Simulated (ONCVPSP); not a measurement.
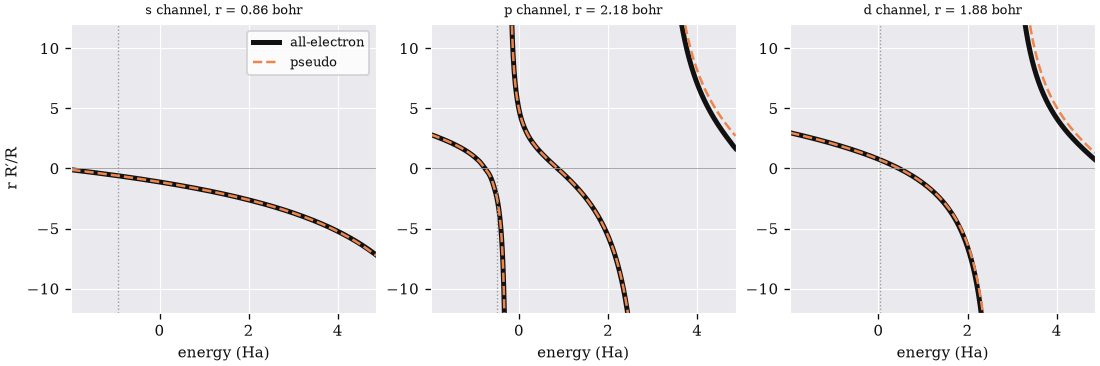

Logarithmic derivatives r R′/R at the test radius against energy, all-electron atom (solid) and pseudo-atom (dashed). Here R(r) is the radial function. The dotted line marks the reference energy of the channel.

```
Element                 : N
Generator               : ONCVPSP 4.0.1
Type                    : optimised norm-conserving Vanderbilt (ONCV)
Functional              : revPBE
Relativity              : non-relativistic
Frozen core             : [He]
Valence charge          : 5
Reference configuration : 2s2 2p2.5 (charge +0.5)
Partial waves           : 2s: rc 0.85 bohr, ncon 3, nbas 6, qcut 6.8 1/bohr, 2 projectors, debl 2 Ha; 2p: rc 2.15 bohr, ncon 4, nbas 8, qcut 6 1/bohr, 2 projectors, debl 2.1 Ha; d scattering state at 0.03 Ha: rc 1.85 bohr, ncon 4, nbas 8, qcut 4.9 1/bohr, 1 projector
Local potential         : polynomial inside 0.70 bohr (lpopt 4, dvloc0 7.5 Ha)
Core correction         : Teter function, fcfact 1.5, rcfact 1.1
```

Q: Is there a sign of a ghost state?

A: The plot shows none: pseudo and all-electron curves have the same branches in all channels drawn. The separate test gives: no bound ghost flagged; no localised positive-energy state flagged.

Q: List the energies at which the logarithmic derivative diverges.

A: s: all-electron at no energy in the range, pseudo at no energy in the range; p: all-electron at -0.3 and 3.0 Ha, pseudo at -0.3 and 3.0 Ha; d: all-electron at 2.8 Ha, pseudo at 2.8 Ha.

Timing: the ONCVPSP run behind this took 2.3 s of wall time on one thread (processor not recorded).
